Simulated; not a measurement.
## Single-point calculation of LaCuSeO

The run: single-point calculation of LaCuSeO (P4/nmm, 8 atoms in the cell). Method and program: DFT PBE, scalar-relativistic, plane waves, PAW, no spin polarisation.

The structure was built on a prototype by a generator; it need not be a known phase. Figures and captions count atoms from 1; the log counts them from 0 in places.

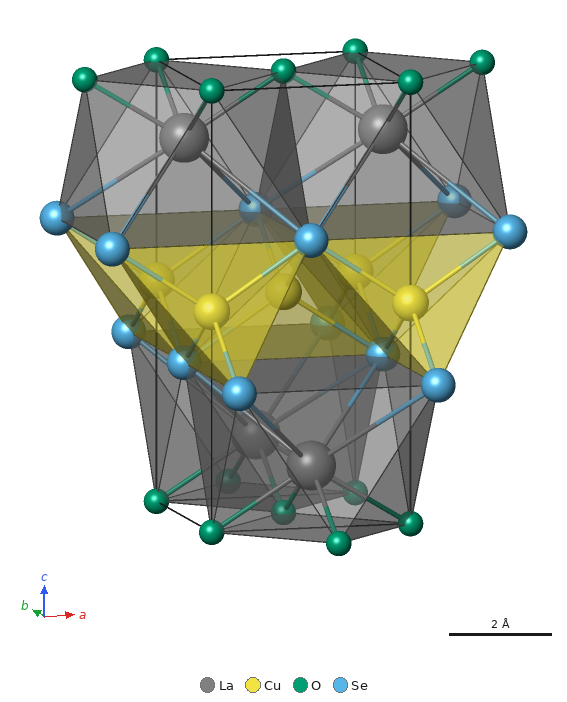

*The input geometry (polyhedral view of the cell of the calculation, seen slightly off an axis; polyhedra are completed across the faces of the cell). An atom can appear more than once, as a periodic image.*

Input file
```yaml
crystal:
  lattice:
    - [4.07876395, 0.0, 0.0]
    - [0.0, 4.07876395, 0.0]
    - [0.0, 0.0, 8.83479478]
  atoms:
    - { symbol: La, position: [0.5, 0.0, 0.1415] }
    - { symbol: La, position: [0.0, 0.5, 0.8585] }
    - { symbol: Cu, position: [0.0, 0.0, 0.5] }
    - { symbol: Cu, position: [0.5, 0.5, 0.5] }
    - { symbol: O, position: [0.0, 0.0, 0.0] }
    - { symbol: O, position: [0.5, 0.5, 0.0] }
    - { symbol: Se, position: [0.5, 0.0, 0.6512] }
    - { symbol: Se, position: [0.0, 0.5, 0.3488] }
basis:
  ecutwfc: 420
kpoints:
  mp_grid: { grid: [4, 4, 2] }
hamiltonian:
  xc: pbe
scf:
  occupations: { method: gaussian, width: 0.1 }
output:
  forces: true
  stress: true
  eigenvalues: true
```

Run on 8 threads of Arm Neoverse V2, 24 GiB of memory available, shared host.

Launched with:
```bash
dft run input.yaml --threads 8 --pin off --max-ram 14336MiB --backend cpu --events-out ev --progress --plain --runs-dir out
```

What the program printed
```
Engine: dft, aarch64-unknown-linux-gnu
Pseudopotentials: kind: paw
Pseudopotential: La, paw, valence charge 11, recommended cutoff 420 eV (normal), La.paw
Pseudopotential: Cu, paw, valence charge 19, recommended cutoff 420 eV (normal), Cu.paw
Pseudopotential: O, paw, valence charge 6, recommended cutoff 420 eV (normal), O.paw
Pseudopotential: Se, paw, valence charge 16, recommended cutoff 420 eV (normal), Se.paw
Functional definition: PBE
  parameter kappa = 0.804
  parameter beta = 0.06672455060314922
  exchange = pbe_x(kappa = kappa, mu = beta*pi^2/3)
  correlation = pbe_c(beta = beta)
Crystal: 8 atoms, lattice volume = 146.978 Å³
Basis set: ecut = 420 eV, 2901 PW (Γ), exchange–correlation on 60×60×120 points (8 copies of the dense FFT grid, shifted against one another)
Bands: 63, of which v1, the nominal top of the filled ones, is band 52 counted from 1 (51 counted from 0)
Symmetry: 16 space group operations
Space group: P4/nmm (ITA 129), of the structure as read, at distance tolerance 5.3e-5 Å
k-points: 12 of 32
Non-local potential: La, projectors of the file, l = 0: 3, l = 1: 2, l = 2: 2, l = 3: 3
Non-local potential: Cu, projectors of the file, l = 0: 3, l = 1: 2, l = 2: 3, l = 3: 1
Non-local potential: O, projectors of the file, l = 0: 2, l = 1: 2, l = 2: 1
Non-local potential: Se, projectors of the file, l = 0: 2, l = 1: 2, l = 2: 3, l = 3: 1
PAW form: soft (Blöchl's): semilocal exchange-correlation on the pseudo side does not see the compensation charge
PAW one-centre angular grid: La, 590 points (default); XC on 64 Gauss nodes
PAW one-centre angular grid: Cu, 590 points (default); XC on 64 Gauss nodes
PAW one-centre angular grid: O, 110 points (default); XC on 64 Gauss nodes
PAW one-centre angular grid: Se, 590 points (default); XC on 64 Gauss nodes
Initial density: superposition of atomic densities (neutral atoms: chi_scale 0, normalization atom), corrected by the library's trained network
Initial wavefunctions: pseudopotential atomic-orbital guess
Functional: x = pbe(κ = 0.804, μ = 0.2195149727645171), c = pbe(β = 0.06672455060314922)
SCF iter   1: F=—  HF=-37834.416102 eV  |F-HF|=—  |Δ(HF+E_count)|=         —  Δρ=1.97e-3  dr2=2.52e-3  ethr=1.77e-3  ⟨swp⟩=6.0  Hψ=2627  notcnv=0
preconditioner: auto → Resta (q_TF=auto, 2.575 Å⁻¹)  ε∞=7.6  [insulator: Δε(μ)=1.222 eV  Ē_g=9.528 eV  σ=0.100 eV  W_gap=1.00  n_scr=38 (ndim 8)  ℏωp=24.5 eV  f_vac=0.003  D(μ)=0.00/eV (n_scr^D=0)  ε∞_Penn≈7.6]
SCF iter   2: F=—  HF=-37834.418008 eV  |F-HF|=—  |Δ(HF+E_count)|=   1.91e-3  Δρ=1.36e-3  dr2=1.38e-3  ethr=2.42e-6  ⟨swp⟩=2.4  Hψ=1602  notcnv=0
SCF iter   3: F=—  HF=-37834.418765 eV  |F-HF|=—  |Δ(HF+E_count)|=   7.57e-4  Δρ=1.24e-3  dr2=1.41e-3  ethr=1.33e-6  ⟨swp⟩=2.0  Hψ=1313  notcnv=0
automatic band count: iteration 3 solves 61 bands in place of 63: the levels show a gap, and the empty bands left out lie too high to hold charge; the band table lists the bands solved (type scf.n_extra_bands for more)
SCF iter   4: F=—  HF=-37834.418613 eV  |F-HF|=—  |Δ(HF+E_count)|=   1.52e-4  Δρ=1.54e-4  dr2=1.92e-5  ethr=1.33e-6  ⟨swp⟩=2.0  Hψ=949  notcnv=0
SCF iter   5: F=—  HF=-37834.418506 eV  |F-HF|=—  |Δ(HF+E_count)|=   1.07e-4  Δρ=6.91e-5  dr2=5.49e-6  ethr=1.85e-8  ⟨swp⟩=2.0  Hψ=1253  notcnv=0
SCF iter   6: F=—  HF=-37834.418509 eV  |F-HF|=—  |Δ(HF+E_count)|=   3.12e-6  Δρ=2.52e-5  dr2=9.20e-7  ethr=5.28e-9  ⟨swp⟩=2.0  Hψ=1252  notcnv=0
SCF iter   7: F=—  HF=-37834.418509 eV  |F-HF|=—  |Δ(HF+E_count)|=   3.67e-7  Δρ=1.12e-5  dr2=1.65e-7  ethr=8.85e-10  ⟨swp⟩=2.2  Hψ=1142  notcnv=0
SCF iter   8: F=-37834.418509 eV  HF=-37834.418509 eV  |F-HF|=4.27e-8  |Δ(HF+E_count)|=   7.36e-8  Δρ=7.08e-6  dr2=6.32e-8  ethr=9.62e-11  ⟨swp⟩=8.8  Hψ=3203  notcnv=0
SCF 1 converged in 8 iterations: F = -37834.418509 eV  dr2 = 6.32e-8
  greatest PAW one-centre occupation: 1.000 electrons in one spin orbital (limit 2), on the Cu atom at site 3 (counted from 0), in its partial waves of l = 0
SCF converged after 8 iterations
Free energy (F): -37834.418509 eV
Harris-Foulkes:  -37834.418509 eV  (|F-HF|=4.27e-8)
Internal energy: -37834.418509 eV  (E = F + TS)
E sigma→0 (E₀):  -37834.418509 eV
Fermi energy:    12.724748 eV
--- Per-component energies (eV) ---
  E_band       = -1566.874591
  E_kinetic    = 1576.543034
  E_local      = -20314.559048  (includes V_loc(G=0)·N_el)
  E_nonlocal   = -103.779667
  E_hartree    = 9441.885710
  E_xc         = -815.442623
  E_vxc        = -913.298380  (∫ρ·V_xc dr)
  E_paw        = -18315.034803  (= ΣΔE_a)
  E_vpaw       = -695.550649  (= ΣTr[D̂ρ^β])
  E_aug_tail   = 0.004300  (compensation charges beyond the density's cutoff)
  E_ewald      = -9304.035411
  E_smearing   = -0.000000  (= −TS)
  E_closure    = 0.000000  (closes the sum)
  Σ components = -37834.418509   (vs F -37834.418509, Δ=0.00e0)
--- Forces (eV/Å), atoms counted from 1 ---
  atom   1  La     0.00000000     0.00000000    -0.01228673
  atom   2  La     0.00000000     0.00000000     0.01228673
  atom   3  Cu     0.00000000     0.00000000     0.00000000
  atom   4  Cu     0.00000000     0.00000000     0.00000000
  atom   5  O     -0.00000000     0.00000000     0.00000000
  atom   6  O     -0.00000000     0.00000000    -0.00000000
  atom   7  Se     0.00000000     0.00000000     1.40325785
  atom   8  Se     0.00000000     0.00000000    -1.40325785
  max |Σ_I F_I| component: 1.29e-26 eV/Å
--- Stress (GPa, compression-positive) ---
        1.737506       0.000000       0.000000
        0.000000       1.737506       0.000000
        0.000000       0.000000       1.256173
  P = ⅓ Tr σ = 1.5771 GPa (15.771 kbar)
--- Band table (eV; the first three rows and the last of 12) ---
  k-point 0: bands = ["-100.0609", "-100.0594", "-57.4695", "-57.4672", "-57.4642", "-57.4642", "-57.4519", "-57.4519", "-35.7393", "-35.7391", "-35.7357", "-35.7355", "-35.7286", "-35.7286", "-35.7284", "-35.7284", "-35.7198", "-35.7198", "-20.2771", "-20.0913", "-7.2447", "-5.8945", "-4.0910", "-4.0910", "-3.8373", "-3.6695", "-3.6695", "-2.7696", "-1.6443", "-1.1052", "6.6986", "6.8422", "7.4986", "7.5879", "7.5879", "7.7844", "7.7844", "8.0958", "8.3204", "8.3204", "8.8938", "9.1164", "9.1164", "9.6891", "9.9207", "10.0403", "10.2922", "10.2922", "10.4364", "11.7843", "12.1039", "12.1039", "13.3400", "13.5801", "13.7380", "13.9476", "14.4752", "14.6456", "14.6456", "14.6985", "14.6985"]
  k-point 1: bands = ["-100.0609", "-100.0594", "-57.4695", "-57.4673", "-57.4642", "-57.4642", "-57.4519", "-57.4519", "-35.7393", "-35.7391", "-35.7357", "-35.7355", "-35.7286", "-35.7286", "-35.7284", "-35.7284", "-35.7198", "-35.7198", "-20.2771", "-20.0914", "-7.2432", "-5.8945", "-4.0910", "-4.0910", "-3.8916", "-3.6696", "-3.6696", "-2.5842", "-1.8653", "-1.0149", "6.2322", "7.4886", "7.5126", "7.5126", "7.5359", "7.9521", "8.0509", "8.0509", "8.0894", "8.0894", "8.8938", "9.1586", "9.1586", "9.7242", "10.0072", "10.0400", "10.3205", "10.3205", "10.4364", "11.3336", "12.0293", "12.0293", "13.4801", "13.7249", "13.8357", "14.1045", "14.4743", "14.7036", "14.7036", "14.7306", "14.7306"]
  k-point 2: bands = ["-100.0607", "-100.0596", "-57.4691", "-57.4676", "-57.4624", "-57.4624", "-57.4537", "-57.4537", "-35.7392", "-35.7391", "-35.7357", "-35.7356", "-35.7286", "-35.7286", "-35.7285", "-35.7284", "-35.7198", "-35.7197", "-20.2289", "-20.0966", "-7.3024", "-6.5841", "-4.0077", "-3.9487", "-3.8299", "-3.7073", "-3.4427", "-2.3638", "-1.6611", "-1.0971", "6.6584", "6.8912", "7.6434", "7.6915", "7.7439", "7.7721", "7.7962", "7.9057", "8.1490", "8.3296", "8.7368", "9.0845", "9.1779", "9.6341", "9.8584", "9.8644", "9.8873", "9.9547", "10.8322", "11.2795", "11.5119", "11.8817", "13.8186", "13.9187", "14.3518", "14.4972", "14.5512", "14.5907", "14.5981", "14.6536", "14.6774"]
  k-point 11: bands = ["-100.0601", "-100.0601", "-57.4684", "-57.4684", "-57.4654", "-57.4654", "-57.4509", "-57.4509", "-35.7389", "-35.7389", "-35.7357", "-35.7357", "-35.7288", "-35.7288", "-35.7284", "-35.7284", "-35.7197", "-35.7197", "-20.0976", "-20.0976", "-7.5502", "-7.5502", "-4.0714", "-4.0714", "-4.0326", "-4.0326", "-2.0631", "-2.0631", "-1.1430", "-1.1430", "6.0158", "6.0158", "7.2857", "7.2857", "7.8926", "7.8926", "8.8731", "8.8731", "8.9011", "8.9011", "9.1094", "9.1094", "9.2921", "9.2921", "9.3491", "9.3491", "9.8711", "9.8711", "9.9712", "9.9712", "10.5772", "10.5772", "14.3317", "14.3317", "14.4768", "14.4768", "14.6644", "14.6644", "14.7578", "14.7578", "14.7974"]
```

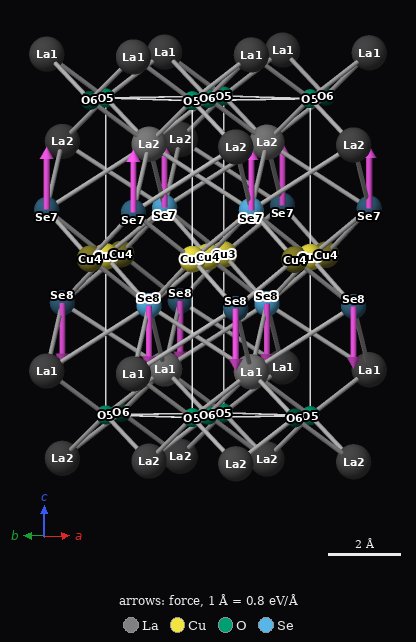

*Forces on the atoms as pink arrows (ball-and-stick view of the cell of the calculation, seen at an oblique angle; neighbours outside the cell are drawn fainter; atoms are numbered from 1 in the order of the input); the smallest are left out.*

The largest act on Se7, Se8 (1.40 eV/Å). The geometry is not a stationary point of this energy.

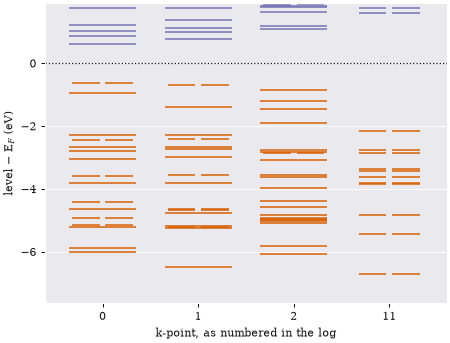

*Kohn–Sham levels near the Fermi level (dotted) at the few k-points that the log prints; levels within 0.02 eV of each other stand side by side.*

Among these points the highest filled and lowest empty levels are 1.24 eV apart, which is the gap on the mesh.

Summary

| quantity | value |
| --- | --- |
| outcome | converged |
| space group (tolerance 0.01 Å) | P4/nmm (129) |
| electrons treated | 104 |
| free energy | −37834.4185 eV |
| Fermi energy | 12.725 eV |
| gap on the k-point mesh | 1.24 eV |
| pressure | 1.58 GPa |
| largest force (length of the vector) | 1.403 eV/Å |
| wall time | 1.2 s (CPU time 8 s) |
| peak memory | 0.79 GiB |
